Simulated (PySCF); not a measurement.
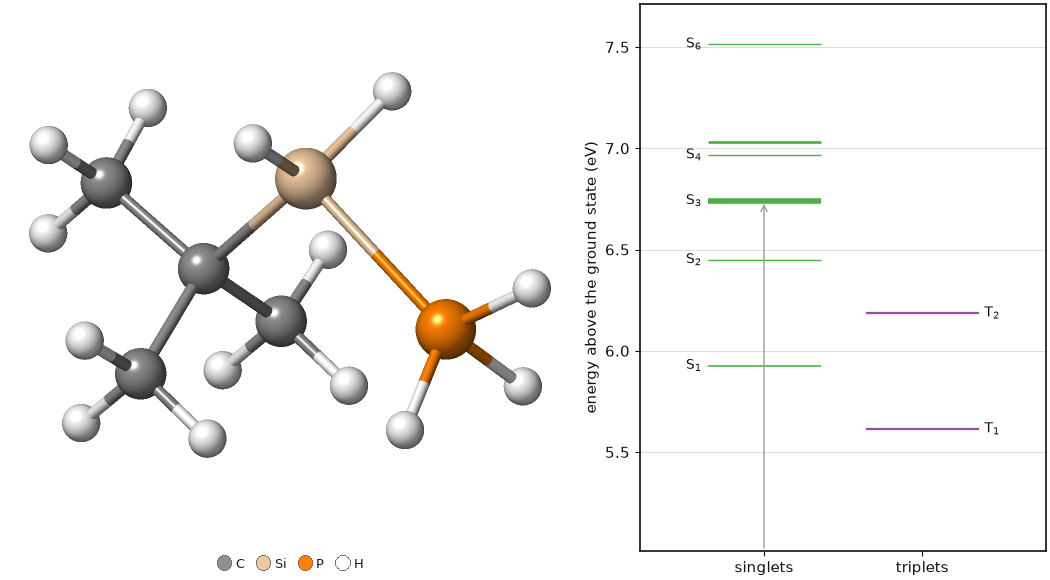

State diagram of C₄H₁₄PSi⁺, SMILES CC(C)(C)[SiH2][PH3+]. Vertical TDDFT excitations, PBE0/def2-SVPD with PySCF, at a GFN2-xTB geometry (no frequency check), gas phase. Triplets in the Tamm-Dancoff approximation; only the lowest 6 singlets and 2 triplets were computed. Thicker singlet lines are brighter; the arrow marks the brightest. S0, at zero, lies below the range drawn.

### What are the energy, strength and character of the state that the arrow marks?

S3 at 6.74 eV (184 nm), f = 0.069, mainly HOMO → LUMO+2 (93 %).

### What is the vertical gap between S1 and T1?

0.31 eV: S1 at 5.93 eV, T1 at 5.61 eV.

### How many of the triplet levels drawn lie below S1?

1 of 2 (T1 5.61 eV, T2 6.18 eV; S1 5.93 eV).

Caveats: the tight-binding geometry is rougher than a DFT one and adds to the error; core orbitals are frozen in the response.

The TDDFT PBE0/def2-SVPD run behind this (20 atoms in its input) took 44 s of wall time on one thread of Intel Xeon Platinum 8488C, with a peak memory of 0.98 GiB. The host was shared with other jobs.
